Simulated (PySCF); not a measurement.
C₃H₇AlO: geometry relaxation

The run: geometry relaxation of C₃H₇AlO. Method and program: PBE0-D3(BJ)/def2-SVP geometry optimisation, gas phase (PySCF 2.14.0).

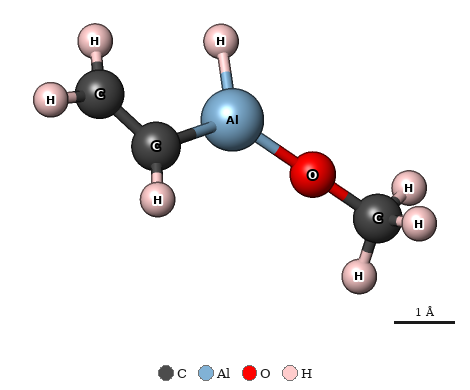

**Figure 1.** The input geometry (ball-and-stick view, seen at a tilt). Sticks mark near contacts. Bond lengths as drawn: Al–C 1.97 Å, Al–H 1.55 Å, Al–O 1.70 Å, C–C 1.30 Å, C–H 1.08 to 1.11 Å and C–O 1.37 Å.

**Input file**
```
{"job": {"xc": "PBE0", "basis": "def2-SVP", "d3": "d3bj", "grid": 1, "shake": 0.01, "kind": "geom"}, "charge": 0, "multiplicity": 1}
C     -2.858900    -0.090320    -0.323230
C     -1.641720    -0.371760    -0.697330
Al    -0.229680     0.330310     0.479520
O      1.443130     0.118240     0.280720
C      2.788250    -0.061730     0.123180
H     -3.769320    -0.369810    -0.869270
H     -3.049700     0.524410     0.562890
H     -1.485200    -0.959390    -1.602680
H     -0.629140     1.158680     1.731930
H      3.037800    -1.120890     0.171110
H      3.107510     0.358320    -0.813660
H      3.326660     0.455670     0.947790
```

The first line tells a small driver script what to run in PySCF; the rest is the geometry in Å.

Run on 1 CPU thread, shared host.

Launch command:
```bash
OMP_NUM_THREADS=1 python <driver script> task.json out
```

**Log**
```
step   0  E = -435.62597376  max force = 0.051370
step   1  E = -435.63070520  max force = 0.006169
step   2  E = -435.63078585  max force = 0.002946
step   3  E = -435.63099873  max force = 0.001155
step   4  E = -435.63101999  max force = 0.001175
step   5  E = -435.63106415  max force = 0.001382
step   6  E = -435.63153477  max force = 0.002821
step   7  E = -435.63168373  max force = 0.004664
step   8  E = -435.63202802  max force = 0.003800
step   9  E = -435.63230598  max force = 0.003915
step  10  E = -435.63262292  max force = 0.001213
step  11  E = -435.63265245  max force = 0.000949
step  12  E = -435.63266257  max force = 0.000348
optimisation converged
```

**Trajectory as extended XYZ (Å, eV, eV/Å), 13 frames, from step=0 to step=12**
```
12
Properties=species:S:1:pos:R:3:forces:R:3 step=0 energy=-11853.98653
C    -2.8589   -0.0903   -0.3232   -2.3042   0.7646   0.5711
C    -1.6417   -0.3718   -0.6973    2.6416  -0.3250  -0.2557
Al   -0.2297    0.3303    0.4795    0.7081  -0.3993  -0.5137
O     1.4431    0.1182    0.2807   -1.3964   0.0207  -0.0379
C     2.7883   -0.0617    0.1232   -0.3682   0.3524   1.2228
H    -3.7693   -0.3698   -0.8693    0.0192  -0.1497  -0.0592
H    -3.0497    0.5244    0.5629   -0.0906   0.0208   0.2011
H    -1.4852   -0.9594   -1.6027    0.0233  -0.1456  -0.2038
H    -0.6291    1.1587    1.7319   -0.2692   0.2403   0.3367
H     3.0378   -1.1209    0.1711    0.3194  -0.4871  -0.1183
H     3.1075    0.3583   -0.8137    0.5555   0.2515  -0.8998
H     3.3267    0.4557    0.9478    0.1615  -0.1437  -0.2434
12
Properties=species:S:1:pos:R:3:forces:R:3 step=1 energy=-11854.11528
C    -2.8746   -0.0193   -0.2220    0.3102  -0.1012  -0.1949
C    -1.5985   -0.2784   -0.5684   -0.3172   0.0987   0.1384
Al   -0.1920    0.3964    0.5749   -0.0619  -0.0073  -0.0042
O     1.3983    0.0609    0.1818    0.2379  -0.0361  -0.0338
C     2.7449   -0.1452   -0.0083    0.0100   0.0896  -0.0490
H    -3.7287   -0.3672   -0.8123   -0.1134  -0.0246  -0.0325
H    -3.1263    0.5626    0.6713   -0.0218   0.0444   0.0922
H    -1.4322   -0.8650   -1.4819   -0.0049  -0.0028   0.0068
H    -0.5838    1.2463    1.8624    0.0670  -0.0314  -0.0453
H     2.9957   -1.2229    0.0043   -0.0365   0.0333  -0.0167
H     3.0825    0.2608   -0.9847   -0.0688  -0.0715   0.1146
H     3.3544    0.3424    0.7748   -0.0005   0.0090   0.0244
12
Properties=species:S:1:pos:R:3:forces:R:3 step=2 energy=-11854.11748
C    -2.9188   -0.0110   -0.2164    0.0943   0.0754   0.1294
C    -1.6530   -0.2816   -0.5783   -0.0498  -0.1049  -0.1515
Al   -0.1746    0.3509    0.5073   -0.0637   0.0914   0.1408
O     1.4343    0.0427    0.1553   -0.0999  -0.0436  -0.0838
C     2.7890   -0.1315    0.0139    0.0250   0.0130  -0.0075
H    -3.8000   -0.3429   -0.7821    0.0593  -0.0207  -0.0335
H    -3.1430    0.5699    0.6885   -0.0135   0.0092   0.0070
H    -1.5244   -0.8704   -1.4963    0.0287  -0.0209  -0.0359
H    -0.5347    1.2022    1.7972    0.0213   0.0130   0.0232
H     3.0584   -1.2033    0.0357    0.0127  -0.0005  -0.0019
H     3.1462    0.2757   -0.9502    0.0030  -0.0104   0.0109
H     3.3602    0.3709    0.8172   -0.0176  -0.0011   0.0029
12
Properties=species:S:1:pos:R:3:forces:R:3 step=3 energy=-11854.12327
C    -2.8973   -0.0113   -0.2156   -0.0120  -0.0158  -0.0230
C    -1.6349   -0.2865   -0.5818    0.0407  -0.0004   0.0083
Al   -0.1847    0.3647    0.5300   -0.0177   0.0158   0.0255
O     1.4177    0.0462    0.1596   -0.0336  -0.0310  -0.0594
C     2.7704   -0.1340    0.0072    0.0105   0.0221   0.0344
H    -3.7699   -0.3491   -0.7908   -0.0100   0.0153   0.0210
H    -3.1265    0.5708    0.6880    0.0014  -0.0093  -0.0179
H    -1.4954   -0.8756   -1.4989   -0.0053   0.0065   0.0095
H    -0.5460    1.2159    1.8200    0.0110   0.0024   0.0067
H     3.0358   -1.2068    0.0260    0.0082  -0.0049   0.0022
H     3.1221    0.2716   -0.9589    0.0057   0.0026  -0.0058
H     3.3485    0.3656    0.8071    0.0012  -0.0035  -0.0017
12
Properties=species:S:1:pos:R:3:forces:R:3 step=4 energy=-11854.12385
C    -2.8954   -0.0143   -0.2205   -0.0037   0.0207   0.0256
C    -1.6305   -0.2879   -0.5796   -0.0147  -0.0048  -0.0080
Al   -0.1863    0.3670    0.5368   -0.0061   0.0064   0.0123
O     1.4130    0.0445    0.1568   -0.0013  -0.0348  -0.0604
C     2.7666   -0.1337    0.0056    0.0047   0.0221   0.0363
H    -3.7719   -0.3479   -0.7918    0.0150  -0.0105  -0.0157
H    -3.1245    0.5695    0.6814   -0.0099   0.0027   0.0071
H    -1.4861   -0.8770   -1.4956    0.0076  -0.0023   0.0014
H    -0.5420    1.2185    1.8285    0.0070  -0.0021  -0.0007
H     3.0345   -1.2061    0.0243   -0.0010  -0.0004   0.0033
H     3.1190    0.2724   -0.9603   -0.0005   0.0035  -0.0010
H     3.3434    0.3664    0.8061    0.0029  -0.0005  -0.0001
12
Properties=species:S:1:pos:R:3:forces:R:3 step=5 energy=-11854.12505
C    -2.8986   -0.0144   -0.2218   -0.0029   0.0193   0.0178
C    -1.6326   -0.2896   -0.5757   -0.0312   0.0030  -0.0013
Al   -0.1861    0.3639    0.5374    0.0142   0.0113   0.0215
O     1.4102    0.0377    0.1458    0.0129  -0.0433  -0.0710
C     2.7664   -0.1313    0.0055    0.0009   0.0161   0.0352
H    -3.7717   -0.3485   -0.7975    0.0072  -0.0124  -0.0162
H    -3.1332    0.5710    0.6774   -0.0025   0.0042   0.0136
H    -1.4872   -0.8795   -1.4906    0.0139  -0.0089  -0.0056
H    -0.5273    1.2159    1.8327   -0.0033  -0.0029  -0.0026
H     3.0417   -1.2020    0.0262   -0.0079   0.0040   0.0048
H     3.1237    0.2764   -0.9579   -0.0037   0.0063   0.0024
H     3.3343    0.3721    0.8103    0.0024   0.0035   0.0015
12
Properties=species:S:1:pos:R:3:forces:R:3 step=6 energy=-11854.13786
C    -2.9260   -0.0120   -0.2255   -0.0098  -0.0160  -0.0506
C    -1.6576   -0.3103   -0.5512   -0.1324   0.0607   0.0528
Al   -0.1753    0.3193    0.5166    0.1451   0.0652   0.1041
O     1.3842   -0.0462    0.0071    0.0754  -0.0987  -0.1443
C     2.7598   -0.1020    0.0140    0.0273  -0.0689  -0.0132
H    -3.7814   -0.3454   -0.8252   -0.0456  -0.0226  -0.0204
H    -3.1900    0.5870    0.6548    0.0612   0.0199   0.0554
H    -1.5137   -0.9108   -1.4578    0.0390  -0.0449  -0.0463
H    -0.3636    1.1741    1.8413   -0.0973  -0.0034  -0.0043
H     3.1172   -1.1488    0.0624   -0.0427   0.0347   0.0288
H     3.1794    0.3284   -0.9142   -0.0141   0.0433   0.0334
H     3.2067    0.4380    0.8695   -0.0061   0.0307   0.0046
12
Properties=species:S:1:pos:R:3:forces:R:3 step=7 energy=-11854.14191
C    -2.9389   -0.0086   -0.2210   -0.0246  -0.0624  -0.1304
C    -1.6734   -0.3356   -0.5294   -0.2312   0.1300   0.1188
Al   -0.1375    0.2576    0.4703    0.1091   0.0955   0.1299
O     1.3604   -0.1620   -0.1900    0.1591  -0.0816  -0.0702
C     2.7196   -0.0602    0.0334    0.2143  -0.2398  -0.2023
H    -3.7822   -0.3421   -0.8356   -0.1034  -0.0224  -0.0204
H    -3.2210    0.6080    0.6400    0.1161   0.0323   0.0908
H    -1.5410   -0.9493   -1.4274    0.0513  -0.0802  -0.0857
H    -0.1319    1.1060    1.8133   -0.1476  -0.0004   0.0062
H     3.1803   -1.0641    0.1285   -0.0785   0.0562   0.0836
H     3.2229    0.4095   -0.8327   -0.0292   0.1168   0.0790
H     2.9825    0.5123    0.9424   -0.0355   0.0561   0.0007
12
Properties=species:S:1:pos:R:3:forces:R:3 step=8 energy=-11854.15128
C    -2.9428   -0.0058   -0.2146   -0.0140  -0.0449  -0.0855
C    -1.6837   -0.3272   -0.5538   -0.0878   0.0763   0.0648
Al   -0.1528    0.2714    0.4614    0.1954   0.0675   0.1053
O     1.3808   -0.1269   -0.1277    0.0545  -0.1009  -0.1146
C     2.7519   -0.0772    0.0320    0.0353  -0.0841  -0.0564
H    -3.8040   -0.3344   -0.8088   -0.0644  -0.0045   0.0025
H    -3.1941    0.6020    0.6635    0.0798   0.0119   0.0425
H    -1.5607   -0.9349   -1.4589    0.0182  -0.0433  -0.0451
H    -0.2338    1.1228    1.7998   -0.1231   0.0020   0.0021
H     3.1797   -1.0948    0.1215   -0.0608   0.0405   0.0316
H     3.2345    0.3843   -0.8498   -0.0272   0.0463   0.0456
H     3.0648    0.4922    0.9272   -0.0059   0.0334   0.0071
12
Properties=species:S:1:pos:R:3:forces:R:3 step=9 energy=-11854.15884
C    -2.9426   -0.0015   -0.2059   -0.0077  -0.0336  -0.0553
C    -1.6939   -0.3319   -0.5731   -0.0192   0.0477   0.0362
Al   -0.1449    0.2539    0.4263    0.2013   0.0395   0.0646
O     1.3898   -0.1535   -0.1675   -0.0033  -0.0754  -0.0767
C     2.7551   -0.0735    0.0428   -0.0249  -0.0213  -0.0214
H    -3.8228   -0.3206   -0.7782   -0.0402   0.0039   0.0104
H    -3.1615    0.6058    0.6819    0.0523   0.0030   0.0188
H    -1.5894   -0.9397   -1.4816   -0.0041  -0.0236  -0.0246
H    -0.2265    1.1045    1.7658   -0.0985   0.0025   0.0005
H     3.1990   -1.0808    0.1543   -0.0388   0.0262   0.0077
H     3.2578    0.4022   -0.8198   -0.0194   0.0118   0.0291
H     3.0198    0.5067    0.9468    0.0025   0.0193   0.0106
12
Properties=species:S:1:pos:R:3:forces:R:3 step=10 energy=-11854.16747
C    -2.9227    0.0076   -0.1861    0.0070  -0.0004   0.0084
C    -1.7030   -0.3453   -0.6223    0.0545  -0.0107  -0.0109
Al   -0.1203    0.2117    0.3444    0.0624  -0.0165  -0.0254
O     1.4066   -0.2232   -0.2697   -0.0399   0.0217   0.0410
C     2.7424   -0.0615    0.0712   -0.0618   0.0379  -0.0036
H    -3.8483   -0.2828   -0.7004    0.0038   0.0036   0.0033
H    -3.0602    0.6119    0.7206   -0.0155  -0.0012  -0.0040
H    -1.6473   -0.9517   -1.5371   -0.0323   0.0091   0.0048
H    -0.2103    1.0608    1.6850   -0.0194   0.0005  -0.0039
H     3.2244   -1.0412    0.2366    0.0251  -0.0087  -0.0105
H     3.2931    0.4459   -0.7411    0.0132  -0.0243  -0.0049
H     2.8853    0.5392    0.9905    0.0029  -0.0112   0.0058
12
Properties=species:S:1:pos:R:3:forces:R:3 step=11 energy=-11854.16827
C    -2.9203    0.0061   -0.1861    0.0092   0.0026   0.0095
C    -1.7003   -0.3412   -0.6266    0.0327  -0.0136  -0.0101
Al   -0.1286    0.2229    0.3529    0.0351  -0.0022  -0.0048
O     1.4053   -0.2039   -0.2387   -0.0065  -0.0019  -0.0029
C     2.7504   -0.0674    0.0684   -0.0488   0.0404   0.0357
H    -3.8470   -0.2845   -0.6982    0.0044   0.0010  -0.0008
H    -3.0568    0.6067    0.7233   -0.0149   0.0003  -0.0022
H    -1.6461   -0.9443   -1.5434   -0.0203   0.0077   0.0024
H    -0.2553    1.0736    1.6893   -0.0070   0.0016  -0.0007
H     3.2194   -1.0554    0.2226    0.0139  -0.0098  -0.0133
H     3.2923    0.4294   -0.7562    0.0025  -0.0174  -0.0125
H     2.9265    0.5294    0.9845   -0.0001  -0.0086  -0.0003
12
Properties=species:S:1:pos:R:3:forces:R:3 step=12 energy=-11854.16854
C    -2.9180    0.0060   -0.1850    0.0042  -0.0006   0.0004
C    -1.6993   -0.3420   -0.6289    0.0179  -0.0051  -0.0015
Al   -0.1270    0.2216    0.3495    0.0017   0.0011   0.0006
O     1.4060   -0.2059   -0.2413    0.0001  -0.0056  -0.0017
C     2.7491   -0.0663    0.0709   -0.0091   0.0158   0.0118
H    -3.8451   -0.2838   -0.6966    0.0000   0.0014   0.0011
H    -3.0543    0.6058    0.7250   -0.0053  -0.0011  -0.0017
H    -1.6502   -0.9436   -1.5468   -0.0098   0.0040   0.0003
H    -0.2573    1.0730    1.6853   -0.0010   0.0010  -0.0011
H     3.2212   -1.0533    0.2250    0.0006  -0.0036  -0.0037
H     3.2931    0.4296   -0.7530    0.0011  -0.0034  -0.0044
H     2.9216    0.5304    0.9876   -0.0004  -0.0038   0.0000
```

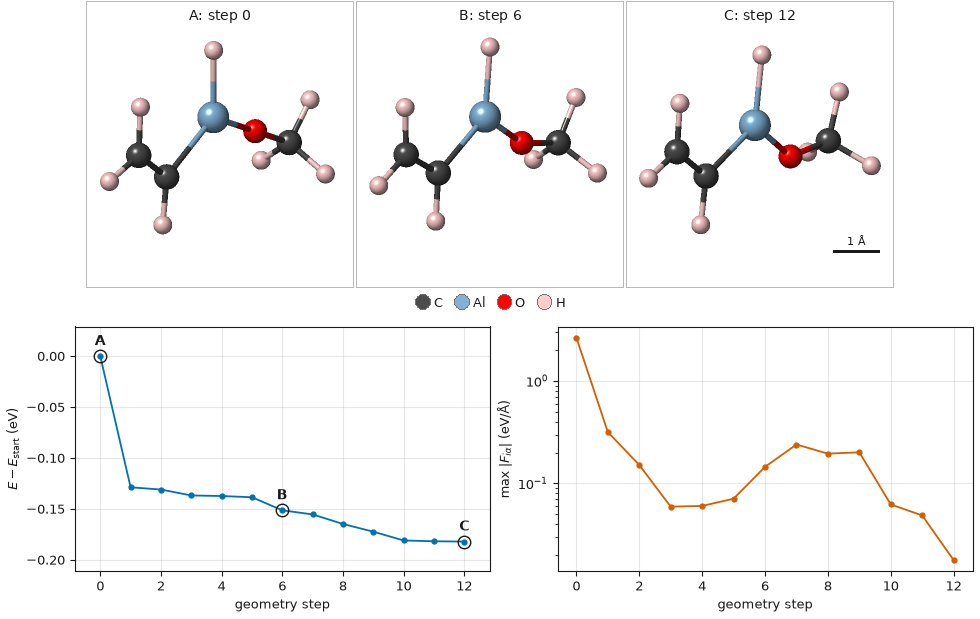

**Figure 2.** Frames of the relaxation (ball-and-stick view, seen at a tilt) above the curves, on which the letters mark them (steps are counted from 0).

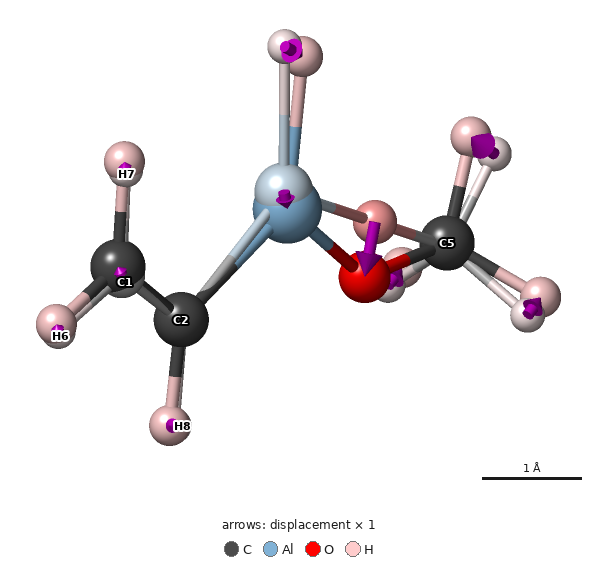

**Figure 3.** Start (faint) and end (solid) with the displacements as pink arrows, at true length (ball-and-stick view, seen at a tilt). The two geometries are laid on each other by the best rigid fit. The atom that moves furthest after the best rigid fit is O4 (0.57 Å). Largest moves by element: O 0.57 Å, H 0.47 Å, Al 0.20 Å, C 0.10 Å. Distances before and after: C1–C2 1.304 → 1.343 Å, Al3–H9 1.554 → 1.589 Å, C2–Al3 1.968 → 1.936 Å, C5–H11 1.075 → 1.105 Å. Among the angles that change: Al3–O4–C5 179.6° → 140.5°, C2–Al3–O4 126.3° → 119.0°, O4–Al3–H9 114.5° → 120.1°. The energy falls by 0.182 eV in 12 geometry steps. Largest force component: 2.6 eV/Å at the start, 0.018 eV/Å at the end. (Atoms are counted from 1 in the order of the input.)

**Summary**

- outcome: converged
- total energy: −435.632663 hartree
- dipole moment: 0.19 D
- point group: Cs
- wall time: 53 s
- peak memory: 0.42 GiB

Hardware used: one thread of Arm Neoverse V1. The machine was shared with other jobs.
